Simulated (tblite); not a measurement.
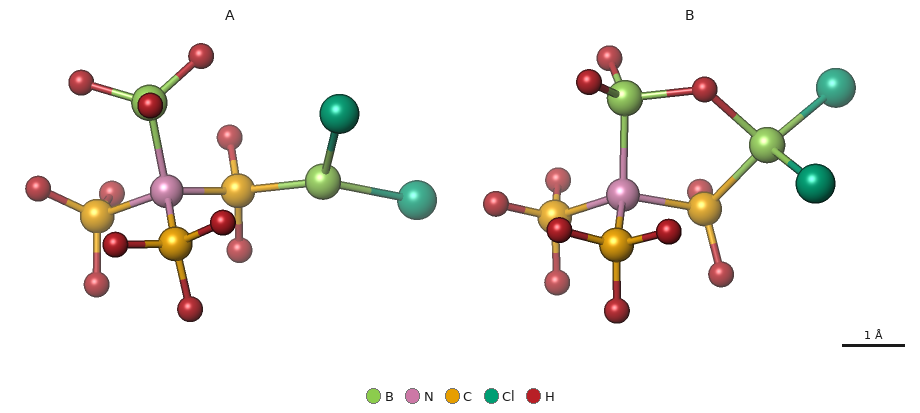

Two geometries of C3H11B2Cl2N, drawn at one scale. One is the start of a relaxation, the other its converged end. A ball-and-stick model, seen from a free direction.

Method: GFN2-xTB geometry optimisation, gas phase in tblite. 

Which one is relaxed?

Answer. Structure B is the relaxed one. Over 123 geometry steps the energy falls by 1.598 eV. The largest moves after the best rigid fit, 1.94 Å, are those of Cl and H atoms. By element the largest moves are Cl 1.94 Å, H 1.93 Å, B 0.68 Å, C 0.36 Å, N 0.10 Å. Among the contacts that change: B–H 3.538 → 1.420 Å, B–B 3.138 → 2.430 Å, B–H 1.203 → 1.314 Å, B–N 1.527 → 1.602 Å. New bonds form: B–H (3.54 → 1.42 Å). Among the angles between lasting bonds that change: N–C–B 115.1° → 104.7°, B–C–H 107.3° → 116.2°, C–B–Cl 123.6° → 116.0°. Groups turn about B–N by about 85°, C–N by about 35°, C–N by about 25°. Cost: 3.7 s on 1 thread of Intel(R) Xeon(R) Processor @ 2.50GHz (shared host).
